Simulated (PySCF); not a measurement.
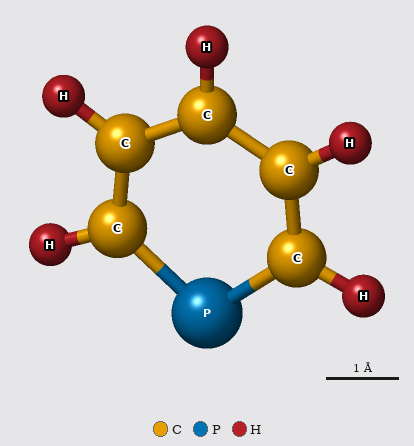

Figure 1. The input geometry (ball-and-stick view, seen at a tilt). Bond lengths as drawn: C–C 1.38 to 1.39 Å, C–H 1.08 Å and C–P 1.73 Å.

# NMR shielding calculation of C$_{5}$H$_{5}$P

System: C$_{5}$H$_{5}$P (phosphorin), SMILES c1ccpcc1.
Method: GIAO PBE0/pcSseg-1 NMR shielding, non-relativistic, gas phase (PySCF 2.14.0).

Some settings of this run were made unusual or wrong on purpose. The geometry comes from this level: GFN2-xTB.

**Input**
```
{"job": {"kind": "nmr", "xc": "PBE0", "basis": "pcSseg-1", "pop": true, "scf": {"damp": 2.0, "max_cycle": 51}}, "charge": 0, "multiplicity": 1}
C     -0.040792     1.143265    -0.059314
C     -1.231235     0.433938    -0.023260
C     -1.293785    -0.941906     0.043021
P      0.073302    -2.008064     0.093889
C      1.359496    -0.846078     0.039498
C      1.197716     0.521519    -0.028027
H     -0.079867     2.221954    -0.112895
H     -2.160058     0.990769    -0.048530
H     -2.269668    -1.412032     0.066520
H      2.366645    -1.244522     0.061094
H      2.083670     1.143828    -0.057960
```

The first line tells a small driver script what to run in PySCF; the rest is the geometry in Å.

Run as:
```bash
OMP_NUM_THREADS=1 python <driver script> task.json out
```

**Output**
```
damping 2.00 in the first 6 cycles
final grid: 94832 points
cycle   1  E = -534.4496342825  dE =  9.473e-01  |g| = 3.058e-01  |ddm| = 3.387e+00
cycle   2  E = -534.1727698648  dE =  2.769e-01  |g| = 1.051e+00  |ddm| = 7.679e-01
cycle   3  E = -529.1077193862  dE =  5.065e+00  |g| = 3.985e+00  |ddm| = 3.322e+00
cycle   4  E = -509.1296778344  dE =  1.998e+01  |g| = 8.808e+00  |ddm| = 6.662e+00
cycle   5  E = -339.1379966189  dE =  1.700e+02  |g| = 1.665e+01  |ddm| = 1.091e+01
cycle   6  E = -326.4671722293  dE =  1.267e+01  |g| = 2.614e+01  |ddm| = 7.796e+01
cycle   7  E = -264.3512118184  dE =  6.212e+01  |g| = 2.030e+01  |ddm| = 7.827e+01
cycle   8  E = -477.3064612705  dE = -2.130e+02  |g| = 1.292e+01  |ddm| = 2.645e+01
cycle   9  E = -504.3021445690  dE = -2.700e+01  |g| = 6.516e+00  |ddm| = 1.013e+02
cycle  10  E = -498.8231320812  dE =  5.479e+00  |g| = 8.183e+00  |ddm| = 1.032e+02
cycle  11  E = -530.5312276242  dE = -3.171e+01  |g| = 3.260e+00  |ddm| = 2.372e+01
cycle  12  E = -529.5378281588  dE =  9.934e-01  |g| = 3.295e+00  |ddm| = 5.143e+00
cycle  13  E = -534.2193937708  dE = -4.682e+00  |g| = 8.909e-01  |ddm| = 4.580e+00
cycle  14  E = -534.1410291909  dE =  7.836e-02  |g| = 1.057e+00  |ddm| = 1.866e+00
cycle  15  E = -534.4676479903  dE = -3.266e-01  |g| = 1.660e-01  |ddm| = 1.136e+00
cycle  16  E = -534.4719405360  dE = -4.293e-03  |g| = 1.092e-01  |ddm| = 2.162e-01
cycle  17  E = -534.4755176990  dE = -3.577e-03  |g| = 2.863e-02  |ddm| = 1.626e-01
cycle  18  E = -534.4757375288  dE = -2.198e-04  |g| = 7.166e-03  |ddm| = 4.665e-02
cycle  19  E = -534.4757506708  dE = -1.314e-05  |g| = 2.575e-03  |ddm| = 1.071e-02
cycle  20  E = -534.4757522303  dE = -1.560e-06  |g| = 5.431e-04  |ddm| = 2.787e-03
cycle  21  E = -534.4757523253  dE = -9.494e-08  |g| = 1.898e-04  |ddm| = 1.081e-03
cycle  22  E = -534.4757523339  dE = -8.665e-09  |g| = 7.765e-05  |ddm| = 2.300e-04
cycle  23  E = -534.4757523357  dE = -1.746e-09  |g| = 1.909e-05  |ddm| = 8.542e-05
cycle  24  E = -534.4757523358  dE = -1.446e-10  |g| = 7.382e-06  |ddm| = 3.311e-05
converged SCF energy = -534.4757523358

GIAO shielding tensors (ppm)
atom      isotropic    diamagn.    paramagn.     s11        s22        s33       span
  0 C       53.081     255.290    -202.210    -52.931     33.057    179.116    232.047
  1 C       48.302     253.160    -204.858    -67.529     32.003    180.432    247.961
  2 C       21.159     262.004    -240.845   -148.733     28.747    183.464    332.197
  3 P       83.873     966.820    -882.948   -203.911    -67.736    523.265    727.176
  4 C       21.211     262.007    -240.796   -148.663     28.790    183.506    332.170
  5 C       48.335     253.155    -204.820    -67.479     32.017    180.467    247.946
  6 H       23.928      31.181      -7.253     20.438     24.287     27.060      6.623
  7 H       23.507      30.563      -7.055     19.510     23.947     27.064      7.554
  8 H       22.437      30.321      -7.884     19.385     20.775     27.151      7.767
  9 H       22.440      30.324      -7.884     19.387     20.777     27.155      7.768
 10 H       23.510      30.565      -7.055     19.513     23.950     27.068      7.555
```

**What the run reported**

```tsv
quantity	value
outcome	converged
total energy	−534.475752 hartree
HOMO	−7.20 eV
LUMO	−1.49 eV
dipole moment	1.69 D
isotropic shielding, C	21.2 to 53.1 ppm
isotropic shielding, P	83.9 ppm
isotropic shielding, H	22.4 to 23.9 ppm
hardware	1 CPU thread, shared host
wall time	14 s
peak memory	0.66 GiB
```

Some settings of this run were drawn to be unusual or wrong. It converged; results that depend on the unusual settings are not reference values.

Hardware used: one thread of Arm Neoverse V2. The machine was shared with other jobs.
